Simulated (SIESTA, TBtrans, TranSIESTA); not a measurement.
# Transport through 1 layer of Cu in Pt(100), on the host's in-plane sites, first of a series, part 2 of 4

How does the conductance change along a series of junctions, the first being 1 layer of Cu in Pt(100), on the host's in-plane sites? The current runs along the third cell vector; the first and last atoms are layers of the leads.

SIESTA 5.4.2, TranSIESTA 5.4.2 and TBtrans 5.4.2; LDA, numerical atomic orbitals (SZP), PseudoDojo norm-conserving files converted to PSML; Green functions with half-infinite leads (the session's first sound run).

So far. Step 2 (One principal layer of the lead): SIESTA lists orbital radii in bohr. The longest on the lead's atoms, 6.32 bohr, is 3.34 Å, so two such orbitals overlap up to 6.69 Å; the nearest atoms of layers two apart are 10.12 Å apart. The projectors of the pseudopotentials let the Hamiltonian reach a little farther than the overlap. Step 3 (Self-consistent junction, 0 V, 14 atoms, case layers 1): The open region is not held to a fixed charge; it ends 2.5e-4 electron under neutrality, which is small.

## (4) Transmission at zero bias, 14 atoms, case layers 1

This step: LDA, numerical atomic orbitals (SZP), PseudoDojo norm-conserving files converted to PSML; open system by non-equilibrium Green functions (TBtrans 5.4.2).

With the Hamiltonian fixed, the transmission follows on an energy grid along the real axis; no further self-consistency is needed.

TBT.fdf

```
TS.Voltage 0 eV
%block TBT.k
  18 0 0 0.0
  0 18 0 0.0
  0 0 1 0.0
%endblock TBT.k
%block TBT.Contour.line
  from -1.02 eV to 1.02 eV
  delta 0.04 eV
  method mid-rule
%endblock TBT.Contour.line
TBT.T.Bulk true
TBT.DOS.Gf true
TBT.T.Eig 0
TBT.Elecs.Eta 0.0001 eV
%include DEV.fdf
```

Started as:

```
$ OMP_NUM_THREADS=1 mpirun -n 4 tbtrans TBT.fdf > s0.tbt0.out
```

The log of the run:

```text
[set-up: chosen lines alone; mixer, timer, moment and ruler lines and repeats of a warning are left out throughout]
                           *  WELCOME TO TBtrans  *
reinit: Reading from file TBT.fdf
reinit: System Label: DEV
tbt: Number of transport k-points = 164
tbt: Electronic temperature (reference)             =  300.0000 K
tbt: No applied bias
tbt:           >> Electrodes <<
tbt: >> Left
tbt:   Chemical shift                               =    0.000000 eV
tbt:   Electronic temperature                       =  300.000000 K
tbt:   Electrode self-energy imaginary Eta          =  0.1000E-03 eV
tbt: >> Right
tbt:   Chemical shift                               =    0.000000 eV
tbt:   Electronic temperature                       =  300.000000 K
tbt:   Electrode self-energy imaginary Eta          =  0.1000E-03 eV
ts:              >> TBtrans contour <<
 Left principal cell is perfect!
 Right principal cell is perfect!
Region (6): [A]-device
  [ 5 -- 10 ]
  [ 1 -- 4 ]
  [ 5 -- 8 ]
  [ 11 -- 14 ]
  [ 7 -- 10 ]
Region (3): [TRI] device region
tbt: [memory] sum of electrode and sparse: 3.237 MB
tbt: Estimated file size of DEV.TBT.nc: 5.911 MB
[...]
Currents (ensure entire Fermi function window):
Left -> Right, V [V] / I [A]:  0.00000     V /  0.00000     A
Left -> Right, V [V] / P [W]:  0.00000     V /  0.00000     W
```

Elapsed: 41 s, on 4 MPI ranks of Arm Neoverse V1, shared host; peak memory 0.17 GiB.

Numbers from this step:

| Item | Value |
| --- | --- |
| transmission at the Fermi level | 1.089 |
| open channels of the lead | 2.059 |
| conductance | 1.103 G₀ |
| conductance per area | 1.08e15 S/m² |
| thermopower | 10.14 μV/K |

One spin. Table of transmission by energy, zero at the Fermi level:

```
energy (eV)  transmission
     -1.000          1.25
     -0.920          1.34
     -0.880          1.33
     -0.760          1.26
     -0.640          1.28
     -0.520          1.31
     -0.400          1.35
     -0.280          1.35
     -0.240          1.38
     -0.160          1.34
     -0.040          1.19
      0.000          1.09
      0.040          1.05
      0.160         0.849
      0.280         0.775
      0.400         0.741
      0.520         0.729
      0.640         0.727
      0.760         0.724
      0.880         0.762
      1.000         0.848
```

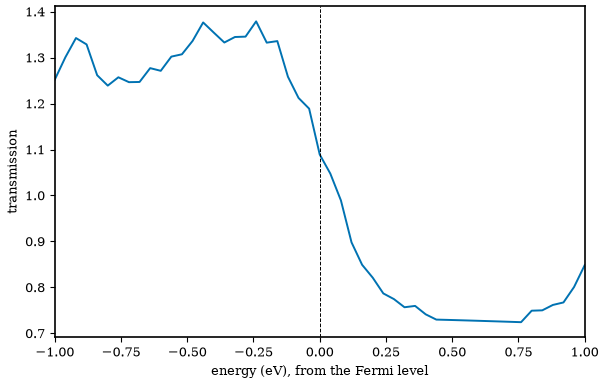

Transmission, plotted against energy.

At the mean Fermi level; k in fractions of b1, b2. Transmission by k, the first 40 of 164 rows:

```
      k1       k2    weight        t
 -0.4444        0  0.006173    1.537
 -0.3889        0  0.006173    1.582
 -0.3333        0  0.006173    1.605
 -0.2778        0  0.006173    1.567
 -0.2222        0  0.006173    1.419
 -0.1667        0  0.006173    1.137
 -0.1111        0  0.006173    1.566
-0.05556        0  0.006173    1.432
       0        0  0.003086     2.26
     0.5        0  0.003086    0.503
 -0.4444  0.05556  0.006173  1.79e-6
 -0.3889  0.05556  0.006173    1.042
 -0.3333  0.05556  0.006173   0.9996
 -0.2778  0.05556  0.006173    1.352
 -0.2222  0.05556  0.006173    1.024
 -0.1667  0.05556  0.006173    1.183
 -0.1111  0.05556  0.006173    1.443
-0.05556  0.05556  0.006173    1.481
       0  0.05556  0.006173    1.432
 0.05556  0.05556  0.006173    1.481
  0.1111  0.05556  0.006173    1.443
  0.1667  0.05556  0.006173    1.183
  0.2222  0.05556  0.006173    1.024
  0.2778  0.05556  0.006173    1.352
  0.3333  0.05556  0.006173   0.9996
  0.3889  0.05556  0.006173    1.042
  0.4444  0.05556  0.006173  1.79e-6
     0.5  0.05556  0.006173    1.171
 -0.4444   0.1111  0.006173   0.6682
 -0.3889   0.1111  0.006173    1.033
 -0.3333   0.1111  0.006173   0.9991
 -0.2778   0.1111  0.006173   0.9986
 -0.2222   0.1111  0.006173    1.274
 -0.1667   0.1111  0.006173    1.429
 -0.1111   0.1111  0.006173    1.506
-0.05556   0.1111  0.006173    1.443
       0   0.1111  0.006173    1.566
 0.05556   0.1111  0.006173    1.443
  0.1111   0.1111  0.006173    1.506
  0.1667   0.1111  0.006173    1.429
```

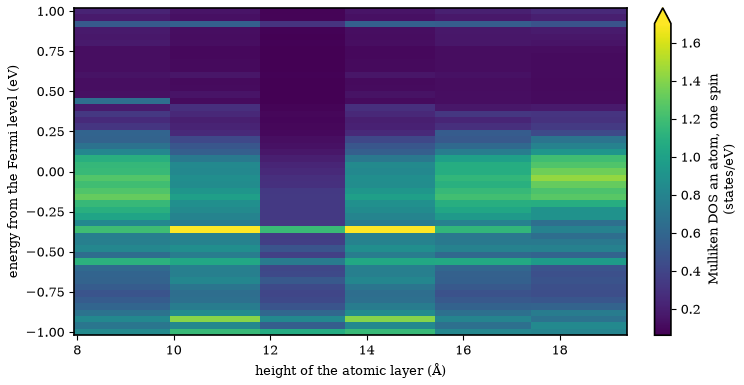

Mulliken DOS an atom, one spin over height of the atomic layer and energy from the Fermi level.

One spin. Table of open channels of the lead by energy, zero at the Fermi level:

```
energy (eV)  open channels of the lead
     -1.000                       2.10
     -0.880                       2.10
     -0.760                       1.91
     -0.640                       1.97
     -0.520                       2.15
     -0.400                       2.27
     -0.280                       2.36
     -0.160                       2.61
     -0.040                       2.33
      0.000                       2.06
      0.040                       2.03
      0.160                       1.45
      0.280                       1.04
      0.400                      0.892
      0.520                      0.781
      0.640                      0.781
      0.760                      0.781
      0.880                      0.855
      1.000                      0.978
```

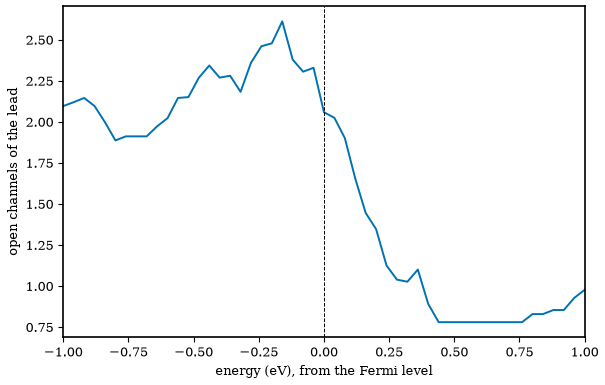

Open channels of the lead against energy.

One spin; device region. Table of density of states, device by energy, zero at the Fermi level; read off at these points:

```
energy (eV)  density of states, device (states/eV)
     -1.000                                   5.86
     -0.920                                   5.94
     -0.840                                   3.72
     -0.680                                   3.76
     -0.560                                   5.95
     -0.520                                   3.71
     -0.400                                   4.02
     -0.360                                   8.28
     -0.240                                   5.05
     -0.160                                   6.11
     -0.080                                   5.62
      0.000                                   5.48
      0.080                                   4.92
      0.240                                   2.15
      0.400                                   1.16
      0.520                                  0.633
      0.680                                  0.618
      0.840                                  0.795
      0.920                                   2.96
      1.000                                   1.06
```

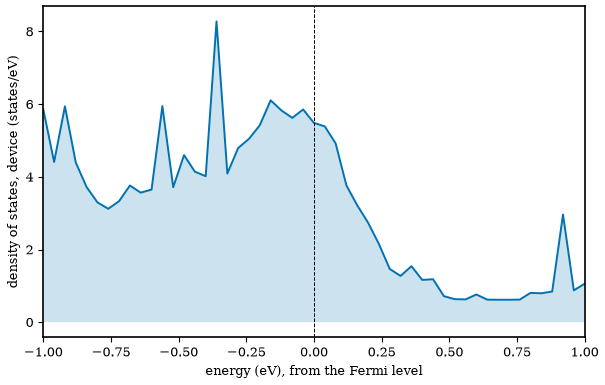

Density of states, device against energy.

The conductance is 1.10 G0. By hand: With G0 = 2e²/h = 77.48 µS, G = 1.10 × 77.48 µS = 85.5 µS, a resistance of 11.7 kΩ a cell. Mott's formula S = −(π²k²T/3e) d ln T/dE has the factor 7.33 µV/K × eV at 300 K; T(−0.05 eV) = 1.195 and T(+0.05 eV) = 1.033 give a slope of -1.45 per eV and S ≈ 10.7 µV/K, against 10.1 from the full integral. Per area that is a resistance of 9.2e-4 Ω µm², or 0.442 fΩ m² once the contact resistance of the lead's 2.118 channels (thermal mean) is taken off.

## (5) Self-consistent junction, 0 V, 14 atoms, case layers 2

This step: LDA, numerical atomic orbitals (SZP), PseudoDojo norm-conserving files converted to PSML; open system by non-equilibrium Green functions (TranSIESTA 5.4.2).

System of this step: 2 layers of Cu in Pt(100), on the host's in-plane sites. The cell holds 14 atoms: 12 Pt and 2 Cu. Cell: a = 2.807 Å, b = 2.807 Å, c = 26.880 Å, α = 90.0°, β = 90.0°, γ = 90.0°. Regions: left electrode layer, 4 atoms (4 Pt); scattering region, 6 atoms (4 Pt and 2 Cu); right electrode layer, 4 atoms (4 Pt). The structure's axis is c.

Changed here: layers 2.

DEV.fdf

```
SystemLabel DEV
NumberOfAtoms 14
NumberOfSpecies 2
%block ChemicalSpeciesLabel
  1 78 Pt
  2 29 Cu
%endblock ChemicalSpeciesLabel
LatticeConstant 1.0 Ang
%block LatticeVectors
  2.807214 0.000000 0.000000
  0.000000 2.807214 0.000000
  0.000000 0.000000 26.880012
%endblock LatticeVectors
AtomicCoordinatesFormat Ang
%block AtomicCoordinatesAndAtomicSpecies
  0.000000 0.000000 0.992500 1
  1.403607 1.403607 2.977500 1
  0.000000 0.000000 4.962500 1
  1.403607 1.403607 6.947500 1
  0.000000 0.000000 8.932500 1
  1.403607 1.403607 10.917500 1
  0.000000 0.000000 12.675003 2
  1.403607 1.403607 14.205009 2
  0.000000 0.000000 15.962512 1
  1.403607 1.403607 17.947512 1
  0.000000 0.000000 19.932512 1
  1.403607 1.403607 21.917512 1
  0.000000 0.000000 23.902512 1
  1.403607 1.403607 25.887512 1
%endblock AtomicCoordinatesAndAtomicSpecies
XC.Functional LDA
XC.Authors PW92
PAO.BasisSize SZP
PAO.EnergyShift 0.01 Ry
PAO.SplitNorm 0.15
Mesh.Cutoff 300 Ry
ElectronicTemperature 300 K
Spin non-polarized
MaxSCFIterations 200
SCF.MustConverge true
SCF.DM.Tolerance 0.002
SCF.H.Tolerance 0.03 eV
TS.SCF.DM.Tolerance 0.0001
TS.SCF.H.Tolerance 2.205e-04 Ry
SCF.Mixer.Method Pulay
SCF.Mixer.Weight 0.05
SCF.Mixer.History 10
WriteMullikenPop 1
%block kgrid.MonkhorstPack
  10 0 0 0.0
  0 10 0 0.0
  0 0 2 0.0
%endblock kgrid.MonkhorstPack
%block TS.Elecs
  Left
  Right
%endblock TS.Elecs
%block TS.Elec.Left
  HS ELEC.TSHS
  DM-init bulk
  chemical-potential Left
  semi-inf-direction -A3
  electrode-position 1
  bulk true
  Eta 0.0001 eV
  Out-of-core true
  tbt.Out-of-core false
%endblock TS.Elec.Left
%block TS.Elec.Right
  HS ELEC.TSHS
  DM-init bulk
  chemical-potential Right
  semi-inf-direction +A3
  electrode-position end -1
  bulk true
  Eta 0.0001 eV
  Out-of-core true
  tbt.Out-of-core false
%endblock TS.Elec.Right
%block TS.ChemPots
  Left
  Right
%endblock TS.ChemPots
%block TS.ChemPot.Left
  mu V/2
  contour.eq
    begin
      C-Left
      T-Left
    end
%endblock TS.ChemPot.Left
%block TS.Contour.C-Left
  part circle
  from -130.0 eV + V/2 to -10 kT + V/2
  points 40
  method g-legendre
%endblock TS.Contour.C-Left
%block TS.Contour.T-Left
  part tail
  from prev to inf
  points 10
  method g-fermi
%endblock TS.Contour.T-Left
%block TS.ChemPot.Right
  mu -V/2
  contour.eq
    begin
      C-Right
      T-Right
    end
%endblock TS.ChemPot.Right
%block TS.Contour.C-Right
  part circle
  from -130.0 eV - V/2 to -10 kT - V/2
  points 40
  method g-legendre
%endblock TS.Contour.C-Right
%block TS.Contour.T-Right
  part tail
  from prev to inf
  points 10
  method g-fermi
%endblock TS.Contour.T-Right
TS.Elecs.Neglect.Principal true
TS.Contours.Eq.Pole 2.5 eV
%block TS.Contours.nEq
  neq
%endblock TS.Contours.nEq
%block TS.Contour.nEq.neq
  part line
  from -|V|/2 - 5 kT to |V|/2 + 5 kT
  delta 0.02 eV
  method mid-rule
%endblock TS.Contour.nEq.neq
Diag.ParallelOverK true
SaveElectrostaticPotential true
DM.UseSaveDM true
SolutionMethod transiesta
TS.Voltage 0 eV
TS.SCF.dQ.Converge false
TS.Contours.nEq.Eta 0.005 eV
```

Started as:

```
$ OMP_NUM_THREADS=1 mpirun -n 4 siesta DEV.fdf > s1.scf0.out
```

The log of the run:

```text
[...]
initatomlists: Number of atoms, orbitals, and projectors:     14   182   420
siesta: k-grid: Number of k-points = 116
ts: Voltage                                         =    0.0000 Volts
Attempting to read DM, EDM from TSDE file... Failed...
Attempting to read DM from file... Failed...
InitMesh: MESH = 30 x 30 x 288 = 259200
[...]
iscf     Eharris(eV)        E_KS(eV)     FreeEng(eV)     dDmax    Ef(eV) dHmax(eV)
[...]
ts-scf:   13   -62717.417789   -62717.457446   -62717.457446  0.000436 -3.261191  0.070323
[...]
ts-scf:   15   -62717.458951   -62717.463742   -62717.463742  0.000118 -3.261191  0.001076
ts-q:   109.237    71.229     0.767    71.229     0.767 -0.117E-03
ts-scf:   16   -62717.464513   -62717.464118   -62717.464118  0.000008 -3.261191  0.001667
[...]
SCF Convergence by DM+H criterion
max |DM_out - DM_in|         :     0.0000075525
max |H_out - H_in|      (eV) :     0.0016671401
     Q(TS) - Q(dev)          :    -0.0001169189
SCF cycle converged after 16 iterations
Total charge                  [Q]  :    253.99988
Excess charge                [dQ]  : -1.16919E-04
siesta:         Total =  -52966.071695
siesta:         Fermi =      -3.261191
Job completed
```

The job ended after 1.7 min (4 MPI ranks; peak memory 0.78 GiB).

The open region is not held to a fixed charge; it ends 1.2e-4 electron under neutrality, which is small.

## (6) Transmission at zero bias, 14 atoms, case layers 2

This step: LDA, numerical atomic orbitals (SZP), PseudoDojo norm-conserving files converted to PSML; open system by non-equilibrium Green functions (TBtrans 5.4.2).

TBT.fdf is that of step 4.

Started as:

```
$ OMP_NUM_THREADS=1 mpirun -n 4 tbtrans TBT.fdf > s1.tbt0.out
```

The log of the run:

```text
[set-up: chosen lines alone; mixer, timer, moment and ruler lines and repeats of a warning are left out throughout]
                           *  WELCOME TO TBtrans  *
reinit: Reading from file TBT.fdf
reinit: System Label: DEV
tbt: Number of transport k-points = 164
tbt: Electronic temperature (reference)             =  300.0000 K
tbt: No applied bias
tbt:           >> Electrodes <<
tbt: >> Left
tbt:   Chemical shift                               =    0.000000 eV
tbt:   Electronic temperature                       =  300.000000 K
[...]
tbt:   Chemical shift                               =    0.000000 eV
tbt:   Electronic temperature                       =  300.000000 K
tbt:   Electrode self-energy imaginary Eta          =  0.1000E-03 eV
ts:              >> TBtrans contour <<
 Left principal cell is perfect!
 Right principal cell is perfect!
Region (6): [A]-device
  [ 5 -- 10 ]
  [ 1 -- 4 ]
  [ 5 -- 8 ]
  [ 11 -- 14 ]
  [ 7 -- 10 ]
Region (3): [TRI] device region
tbt: [memory] sum of electrode and sparse: 3.268 MB
tbt: Estimated file size of DEV.TBT.nc: 5.911 MB
[...]
Currents (ensure entire Fermi function window):
Left -> Right, V [V] / I [A]:  0.00000     V /  0.00000     A
Left -> Right, V [V] / P [W]:  0.00000     V /  0.00000     W
```

Elapsed: 41 s, on 4 MPI ranks; peak memory 0.18 GiB.

One spin. Table of transmission by energy, zero at the Fermi level:

```
energy (eV)  transmission
     -1.000         0.872
     -0.920         0.897
     -0.800         0.841
     -0.720         0.846
     -0.600         0.779
     -0.520         0.746
     -0.400         0.827
     -0.360         0.835
     -0.320         0.833
     -0.200         0.773
     -0.120         0.707
      0.000         0.699
      0.080         0.716
      0.120         0.689
      0.200         0.679
      0.320         0.675
      0.400         0.696
      0.480         0.696
      0.600         0.697
      0.720         0.700
      0.800         0.725
      0.880         0.732
      1.000         0.813
```

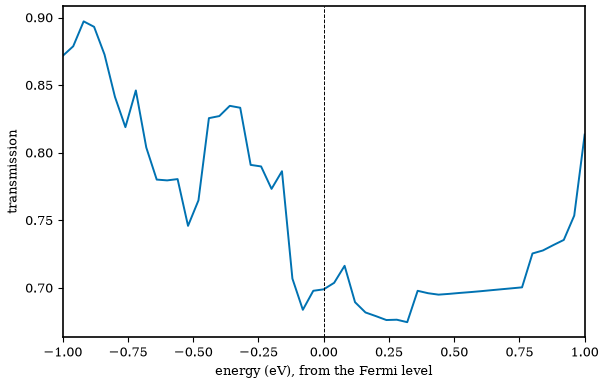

Transmission against energy.

The conductance is 0.700 G0, 0.63 times that of the case layers 1. Per area that is a resistance of 0.00145 Ω µm², or 0.972 fΩ m² once the contact resistance of the lead's 2.118 channels (thermal mean) is taken off.

## (7) The junction at zero bias, 16 atoms, case layers 3

This step: LDA, numerical atomic orbitals (SZP), PseudoDojo norm-conserving files converted to PSML; open system by non-equilibrium Green functions (TranSIESTA 5.4.2).

System of this step: 3 layers of Cu in Pt(100), on the host's in-plane sites. The cell holds 16 atoms: 13 Pt and 3 Cu. Cell: a = 2.807 Å, b = 2.807 Å, c = 30.395 Å, α = 90.0°, β = 90.0°, γ = 90.0°. Regions: left electrode layer, 4 atoms (4 Pt); scattering region, 8 atoms (5 Pt and 3 Cu); right electrode layer, 4 atoms (4 Pt). The structure's axis is c.

Changed here: layers 3.

DEV.fdf, as its differences from that of step 5:

```diff
@@ -1,3 +1,3 @@
 SystemLabel DEV
-NumberOfAtoms 14
+NumberOfAtoms 16
 NumberOfSpecies 2
@@ -11,3 +11,3 @@
   0.000000 2.807214 0.000000
-  0.000000 0.000000 26.880012
+  0.000000 0.000000 30.395018
 %endblock LatticeVectors
@@ -23,8 +23,10 @@
   1.403607 1.403607 14.205009 2
-  0.000000 0.000000 15.962512 1
-  1.403607 1.403607 17.947512 1
-  0.000000 0.000000 19.932512 1
-  1.403607 1.403607 21.917512 1
-  0.000000 0.000000 23.902512 1
-  1.403607 1.403607 25.887512 1
+  0.000000 0.000000 15.735015 2
+  1.403607 1.403607 17.492518 1
+  0.000000 0.000000 19.477518 1
+  1.403607 1.403607 21.462518 1
+  0.000000 0.000000 23.447518 1
+  1.403607 1.403607 25.432518 1
+  0.000000 0.000000 27.417518 1
+  1.403607 1.403607 29.402518 1
 %endblock AtomicCoordinatesAndAtomicSpecies
```

Started as:

```
$ OMP_NUM_THREADS=1 mpirun -n 4 siesta DEV.fdf > s2.scf0.out
```

The log of the run:

```text
[...]
initatomlists: Number of atoms, orbitals, and projectors:     16   208   470
siesta: k-grid: Number of k-points = 116
ts: Voltage                                         =    0.0000 Volts
Attempting to read DM, EDM from TSDE file... Failed...
Attempting to read DM from file... Failed...
InitMesh: MESH = 30 x 30 x 320 = 288000
[...]
iscf     Eharris(eV)        E_KS(eV)     FreeEng(eV)     dDmax    Ef(eV) dHmax(eV)
[...]
ts-scf:   11   -71426.217055   -71426.211808   -71426.211808  0.000390 -3.264325  0.109807
[...]
ts-scf:   13   -71426.206733   -71426.212465   -71426.212465  0.000231 -3.264325  0.001408
ts-q:   146.230    71.229     0.767    71.229     0.774 -0.135E-03
ts-scf:   14   -71426.213483   -71426.212974   -71426.212974  0.000012 -3.264325  0.001138
[...]
SCF Convergence by DM+H criterion
max |DM_out - DM_in|         :     0.0000116893
max |H_out - H_in|      (eV) :     0.0011383818
     Q(TS) - Q(dev)          :    -0.0001349878
SCF cycle converged after 14 iterations
Total charge                  [Q]  :    290.99987
Excess charge                [dQ]  : -1.34988E-04
siesta:         Total =  -61674.820551
siesta:         Fermi =      -3.264325
Job completed
```

Elapsed: 2 min, on 4 MPI ranks; peak memory 0.8 GiB.

The open region is not held to a fixed charge; it ends 1.4e-4 electron under neutrality, which is small.

## (8) Transmission at zero bias, 16 atoms, case layers 3

This step: LDA, numerical atomic orbitals (SZP), PseudoDojo norm-conserving files converted to PSML; open system by non-equilibrium Green functions (TBtrans 5.4.2).

TBT.fdf is that of step 6.

Started as:

```
$ OMP_NUM_THREADS=1 mpirun -n 4 tbtrans TBT.fdf > s2.tbt0.out
```

The log of the run:

```text
[set-up: chosen lines alone; mixer, timer, moment and ruler lines and repeats of a warning are left out throughout]
                           *  WELCOME TO TBtrans  *
reinit: Reading from file TBT.fdf
reinit: System Label: DEV
tbt: Number of transport k-points = 164
tbt: Electronic temperature (reference)             =  300.0000 K
tbt: No applied bias
tbt:           >> Electrodes <<
tbt: >> Left
tbt:   Chemical shift                               =    0.000000 eV
tbt:   Electronic temperature                       =  300.000000 K
[...]
tbt:   Chemical shift                               =    0.000000 eV
tbt:   Electronic temperature                       =  300.000000 K
tbt:   Electrode self-energy imaginary Eta          =  0.1000E-03 eV
ts:              >> TBtrans contour <<
 Left principal cell is perfect!
 Right principal cell is perfect!
Region (8): [A]-device
  [ 5 -- 12 ]
  [ 1 -- 4 ]
  [ 5 -- 8 ]
  [ 13 -- 16 ]
  [ 9 -- 12 ]
Region (3): [TRI] device region
tbt: [memory] sum of electrode and sparse: 3.648 MB
tbt: Estimated file size of DEV.TBT.nc: 6.741 MB
[...]
Currents (ensure entire Fermi function window):
Left -> Right, V [V] / I [A]:  0.00000     V /  0.00000     A
Left -> Right, V [V] / P [W]:  0.00000     V /  0.00000     W
```

The job ended after 42 s (4 MPI ranks; peak memory 0.18 GiB).

One spin. Transmission against energy, zero at the Fermi level:

```
energy (eV)  transmission
     -1.000         0.697
     -0.920         0.724
     -0.880         0.742
     -0.800         0.722
     -0.720         0.711
     -0.600         0.723
     -0.520         0.753
     -0.400         0.855
     -0.360         0.869
     -0.320         0.824
     -0.200         0.776
     -0.120         0.731
      0.000         0.702
      0.120         0.671
      0.200         0.663
      0.320         0.660
      0.360         0.683
      0.400         0.674
      0.480         0.667
      0.600         0.663
      0.720         0.659
      0.800         0.701
      0.880         0.686
      1.000         0.759
```

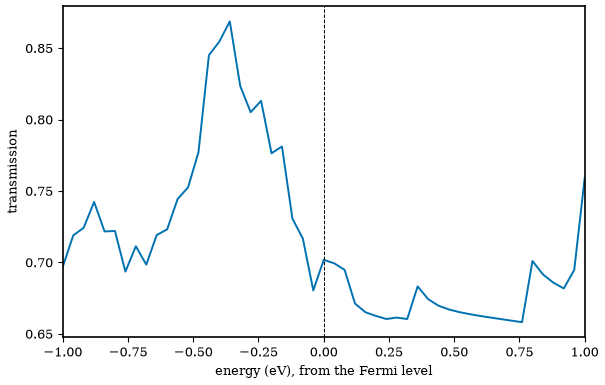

Transmission, plotted against energy.

The conductance is 0.697 G0, 0.63 times that of the case layers 1. Per area that is a resistance of 0.00146 Ω µm², or 0.979 fΩ m² once the contact resistance of the lead's 2.118 channels (thermal mean) is taken off.

(Continued in part 3 of 4.)

[Logs are printed without paths, hosts, clocks, repeated set-up lines and the standing remarks that a program may print on its own settings, such as how far it seeks lower states.]

[Hosts, paths, dates, database ids (printed as entryN), source tags and the programs' standing remarks are cut or masked in the printed files.]

[The hand estimate by Mott's formula is printed only where it lies within 25 % of the full integral.]
